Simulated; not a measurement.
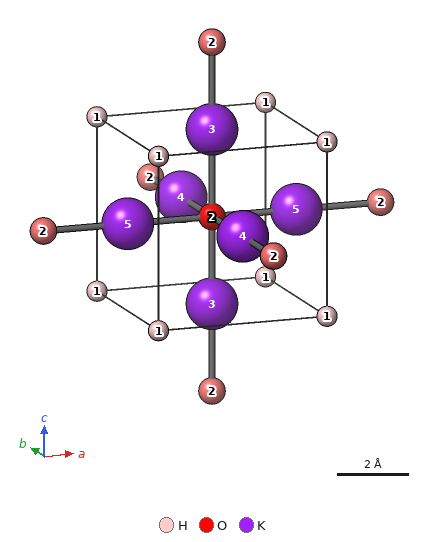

*The structure (ball-and-stick view of the cell of the calculation, seen slightly off an axis; neighbours outside the cell are drawn fainter; atoms are numbered from 1 in the order of the input). An atom can appear more than once, as a periodic image.*

Single-point calculation, with input and output: K3HO

System: K3HO (Pm-3m, 5 atoms in the cell).
Method: DFT LDA, scalar-relativistic, plane waves, PAW, no spin polarisation.

It belongs to a series of runs on one base structure; here: volume × 1.054 of the coarse rest volume. Figures and captions count atoms from 1; the log counts them from 0 in places.

**Input file**
```yaml
crystal:
  lattice:
    - [5.093, 0.0, 0.0]
    - [0.0, 5.093, 0.0]
    - [0.0, 0.0, 5.093]
  atoms:
    - { symbol: H, position: [0.0, 0.0, 0.0] }
    - { symbol: O, position: [0.5, 0.5, 0.5] }
    - { symbol: K, position: [0.5, 0.5, 0.0] }
    - { symbol: K, position: [0.5, 0.0, 0.5] }
    - { symbol: K, position: [0.0, 0.5, 0.5] }
basis:
  ecutwfc: 420
kpoints:
  mp_grid: { grid: [6, 6, 6] }
hamiltonian:
  xc: lda
scf:
  occupations: { method: gaussian, width: 0.02 }
output:
  forces: true
  stress: true
  eigenvalues: true
```

Run on 1 thread of Arm Neoverse V2, 128 GiB of memory available, shared host.

Launch command:
```bash
dft run input.yaml --threads 1 --pin off --max-ram 1228MiB --backend cpu --events-out ev --progress --plain --runs-dir out
```

**Output**
```
Engine: dft, aarch64-unknown-linux-gnu
Pseudopotentials: kind: paw
Pseudopotential: H, paw, valence charge 1, recommended cutoff 420 eV (normal), H.paw
Pseudopotential: O, paw, valence charge 6, recommended cutoff 420 eV (normal), O.paw
Pseudopotential: K, paw, valence charge 9, recommended cutoff 420 eV (normal), K.paw
Functional definition: SPW92
  exchange = slater_x
  correlation = pw_c
Crystal: 5 atoms, lattice volume = 132.106 Å³
Basis set: ecut = 420 eV, 2553 PW (Γ)
Bands: 22, of which v1, the nominal top of the filled ones, is band 17 counted from 1 (16 counted from 0)
Symmetry: 48 space group operations
Space group: Pm-3m (ITA 221), of the structure as read, at distance tolerance 5.1e-5 Å
k-points: 20 of 216
Non-local potential: H, projectors of the file, l = 0: 2, l = 1: 1
Non-local potential: O, projectors of the file, l = 0: 2, l = 1: 2, l = 2: 1
Non-local potential: K, projectors of the file, l = 0: 3, l = 1: 2, l = 2: 2
PAW form: soft (Blöchl's): semilocal exchange-correlation on the pseudo side does not see the compensation charge
PAW frozen core: O, regenerated for the run's functional, and the local potential with it (the file was generated under x = pbe(κ = 0.804, μ = 0.2195149727645171), c = pbe(β = 0.06672455060314922))
PAW frozen core: K, regenerated for the run's functional, and the local potential with it (the file was generated under x = pbe(κ = 0.804, μ = 0.2195149727645171), c = pbe(β = 0.06672455060314922))
PAW one-centre angular grid: H, 110 points (default); XC on 64 Gauss nodes
PAW one-centre angular grid: O, 110 points (default); XC on 64 Gauss nodes
PAW one-centre angular grid: K, 110 points (default); XC on 64 Gauss nodes
Initial density: superposition of atomic densities (neutral atoms: chi_scale 0, normalization atom), corrected by the library's trained network
Initial wavefunctions: pseudopotential atomic-orbital guess
Functional: x = slater, c = lda
SCF iter   1: F=—  HF=-5060.520453 eV  |F-HF|=—  |Δ(HF+E_count)|=         —  Δρ=1.14e-2  dr2=2.05e-1  ethr=1.77e-3  ⟨swp⟩=7.0  Hψ=2391  notcnv=0
preconditioner: auto → Resta (q_TF=auto, 2.176 Å⁻¹)  ε∞=2.6  [insulator: Δε(μ)=1.428 eV  Ē_g=13.720 eV  σ=0.020 eV  W_gap=1.00  n_scr=26 (ndim 8)  ℏωp=17.1 eV  f_vac=0.106  D(μ)=0.00/eV (n_scr^D=0)  ε∞_Penn≈2.6]
SCF iter   2: F=—  HF=-5060.469768 eV  |F-HF|=—  |Δ(HF+E_count)|=   5.07e-2  Δρ=5.60e-3  dr2=4.01e-2  ethr=6.02e-4  ⟨swp⟩=2.0  Hψ=745  notcnv=0  defer=14
SCF iter   3: F=—  HF=-5060.463435 eV  |F-HF|=—  |Δ(HF+E_count)|=   6.33e-3  Δρ=3.78e-3  dr2=1.97e-2  ethr=1.18e-4  ⟨swp⟩=2.3  Hψ=784  notcnv=0
automatic band count: iteration 3 solves 21 bands in place of 22: the levels show a gap, and the empty bands left out lie too high to hold charge; the band table lists the bands solved (type scf.n_extra_bands for more)
SCF iter   4: F=—  HF=-5060.459835 eV  |F-HF|=—  |Δ(HF+E_count)|=   3.60e-3  Δρ=7.72e-4  dr2=4.73e-4  ethr=5.79e-5  ⟨swp⟩=2.0  Hψ=705  notcnv=0
SCF iter   5: F=—  HF=-5060.459943 eV  |F-HF|=—  |Δ(HF+E_count)|=   1.08e-4  Δρ=7.34e-5  dr2=7.70e-6  ethr=1.39e-6  ⟨swp⟩=1.8  Hψ=435  notcnv=0
SCF iter   6: F=—  HF=-5060.459952 eV  |F-HF|=—  |Δ(HF+E_count)|=   8.39e-6  Δρ=2.00e-5  dr2=4.19e-7  ethr=2.26e-8  ⟨swp⟩=2.5  Hψ=649  notcnv=0
SCF iter   7: F=-5060.459952 eV  HF=-5060.459952 eV  |F-HF|=6.58e-9  |Δ(HF+E_count)|=   3.93e-7  Δρ=2.33e-6  dr2=6.59e-9  ethr=2.94e-10  ⟨swp⟩=5.3  Hψ=1721  notcnv=0
SCF 1 converged in 7 iterations: F = -5060.459952 eV  dr2 = 6.59e-9
  greatest PAW one-centre occupation: 0.985 electrons in one spin orbital (limit 2), on the K atom at site 4 (counted from 0), in its partial waves of l = 0
SCF converged after 7 iterations
Free energy (F): -5060.459952 eV
Harris-Foulkes:  -5060.459952 eV  (|F-HF|=6.58e-9)
Internal energy: -5060.459952 eV  (E = F + TS)
E sigma→0 (E₀):  -5060.459952 eV
Fermi energy:    3.641215 eV
--- Per-component energies (eV) ---
  E_band       = -353.411181
  E_kinetic    = 947.567690
  E_local      = -2576.864507  (includes V_loc(G=0)·N_el)
  E_nonlocal   = 97.662764
  E_hartree    = 950.888372
  E_xc         = -480.164391
  E_vxc        = -595.226919  (∫ρ·V_xc dr)
  E_paw        = -2375.109631  (= ΣΔE_a)
  E_vpaw       = -128.327895  (= ΣTr[D̂ρ^β])
  E_aug_tail   = 0.001497  (compensation charges beyond the density's cutoff)
  E_ewald      = -1625.311169
  E_core_change = 0.869421  (= ΣΔE_core)
  E_smearing   = -0.000000  (= −TS)
  E_closure    = 0.000000  (closes the sum)
  Σ components = -5060.459952   (vs F -5060.459952, Δ=0.00e0)
--- Forces (eV/Å), atoms counted from 1 ---
  atom   1  H     -0.00000000    -0.00000000     0.00000000
  atom   2  O      0.00000000    -0.00000000     0.00000000
  atom   3  K      0.00000000    -0.00000000     0.00000000
  atom   4  K      0.00000000    -0.00000000     0.00000000
  atom   5  K      0.00000000    -0.00000000    -0.00000000
  max |Σ_I F_I| component: 1.12e-28 eV/Å
--- Stress (GPa, compression-positive) ---
       -1.050409       0.000000      -0.000000
        0.000000      -1.050409       0.000000
        0.000000       0.000000      -1.050409
  P = ⅓ Tr σ = -1.0504 GPa (-10.504 kbar)
--- Band table (eV; the first three rows and the last of 20) ---
  k-point 0: bands = ["-26.7409", "-26.6124", "-26.6124", "-11.5554", "-10.7145", "-10.7145", "-10.7145", "-10.4464", "-10.4464", "-10.4464", "-10.0658", "-10.0658", "-10.0658", "0.7405", "2.8717", "2.8717", "2.8717", "6.1283", "6.3485", "6.3485", "7.6228"]
  k-point 1: bands = ["-26.7332", "-26.6197", "-26.6123", "-11.7112", "-10.6938", "-10.6938", "-10.6446", "-10.4542", "-10.4542", "-10.4507", "-10.0803", "-10.0803", "-9.9354", "0.8452", "2.6583", "2.8451", "2.8451", "5.6511", "6.4404", "6.5566", "7.5127"]
  k-point 2: bands = ["-26.7135", "-26.6386", "-26.6121", "-11.9357", "-10.6425", "-10.6425", "-10.5930", "-10.4785", "-10.4785", "-10.4593", "-10.1101", "-10.1101", "-9.6700", "1.0726", "2.2872", "2.7935", "2.7935", "4.7983", "6.8917", "7.0882", "7.3373"]
  k-point 19: bands = ["-26.6524", "-26.6524", "-26.6524", "-12.6824", "-10.7519", "-10.7519", "-10.7519", "-10.2723", "-10.2723", "-10.2723", "-9.9250", "-9.9250", "-9.0502", "1.5061", "1.7351", "1.7351", "1.7351", "6.5918", "6.5918", "6.5918", "7.5338"]
```

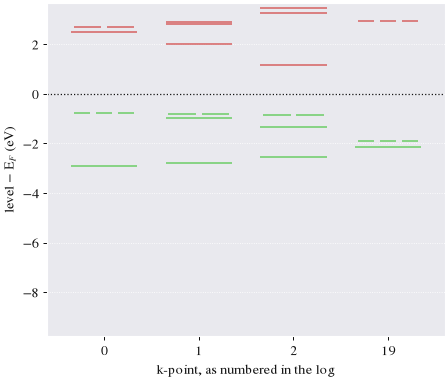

*Kohn–Sham levels near the Fermi level (dotted) at the few k-points that the log prints; levels within 0.02 eV of each other stand side by side.*

Among these points the highest filled and lowest empty levels are 1.93 eV apart; the gap on the full mesh, 1.54 eV, has an edge at a point that isn't printed.

**Summary**

```csv
quantity,value
outcome,converged
space group (tolerance 0.01 Å),Pm-3m (221)
electrons treated,34
free energy,−5060.4600 eV
Fermi energy,3.641 eV
gap on the k-point mesh,1.54 eV
pressure,−1.05 GPa
largest force (length of the vector),under 0.001 eV/Å
wall time,3.1 s
peak memory,0.33 GiB
```
